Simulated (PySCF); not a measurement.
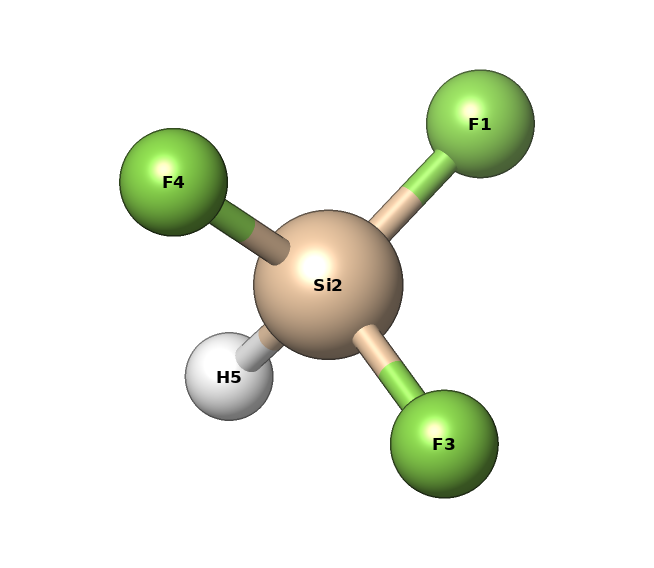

The geometry was computed by an optimisation with PBE0-D3(BJ)/def2-TZVP. No frequency run is at hand to confirm it as a minimum. Properties computed with B3LYP/pcJ-2 indirect spin-spin coupling, non-relativistic, gas phase (PySCF 2.14.0). Isotopes: 19F, 1H, 29Si.

Give the spin–spin coupling constants of these pairs, with the number of bonds between them: F1/Si2, Si2/H5, Si2/F3, Si2/F4, F1/F3, F1/H5, F1/F4, F3/F4, F3/H5, F4/H5.

```csv
pair,bonds apart,J (Hz)
"F1, Si2",1,412.7
"Si2, H5",1,−400.8
"Si2, F3",1,412.4
"Si2, F4",1,413.3
"F1, F3",2,−120.3
"F1, H5",2,101.0
"F1, F4",2,−119.5
"F3, F4",2,−119.5
"F3, H5",2,101.0
"F4, H5",2,101.3
```

Density functionals are unreliable for couplings to fluorine, so those rows may be far off.

Time and hardware: the B3LYP/pcJ-2 indirect spin-spin coupling run behind this (5 atoms in its input) took 17 s on one thread of Intel Xeon Platinum 8259CL, with a peak memory of 0.81 GiB. The host was shared, so the time is rough.
